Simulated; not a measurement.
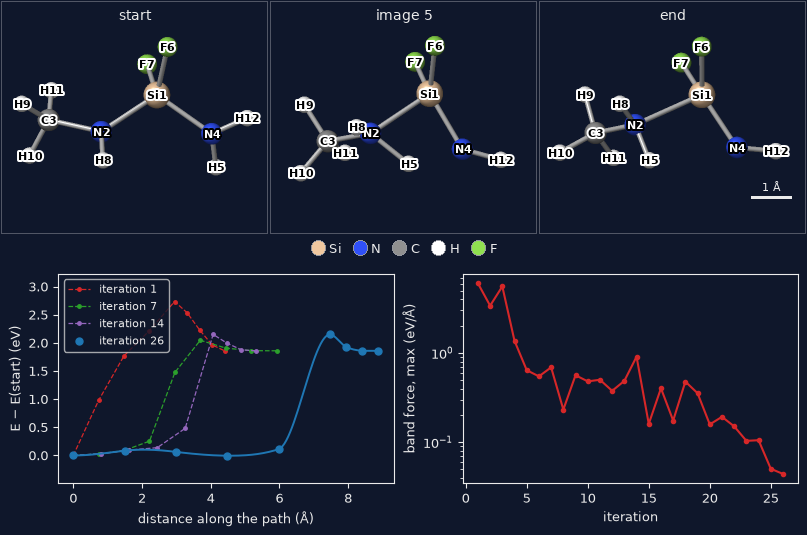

A search for the minimum-energy path of CH6F2N2Si by the nudged elastic band. Images are numbered from 0 (start) to 8 (end). The plot follows the band through its iterations. Style: ball-and-stick. Shown face on.

All numbers below come from RKS PBE0-D4/def2-SVP. Settings: 7 movable images; climbing image; force threshold 0.05 eV/Å; iteration limit 60; starting path through a guess of the saddle point.

How did the profile develop, and is the result final?

The run is converged, with reservations. The band converged in 26 iterations. The largest component of the band force went from 6 to 0.044 eV/Å. The climbing image converged on the top of the path. Its vibrational analysis gives one imaginary mode (1257i cm⁻¹), as a transition state must have. The first iteration put the highest image at 2.74 eV. Forward barrier 2.15 eV, backward barrier 0.29 eV, with image 5 at the top; the reaction energy is +1.86 eV. Image 3 lies below both ends, at 0.00 eV, which points to an intermediate minimum that so few images don't resolve. The profile has 2 maxima (images 1, 5) with a dip at image 3 (0.00 eV), so the process runs in steps.

Wall-clock times: PBE0-D4/def2-SVP vibrational analysis, 91 s; PBE0-D4/def2-SVP path search (12 atoms), 5.2 min. They ran on 2 threads of Intel Xeon 6975P-C (Granite Rapids). The times give a sense of scale, and aren't a controlled comparison. The hosts were shared, and the program was a development build.
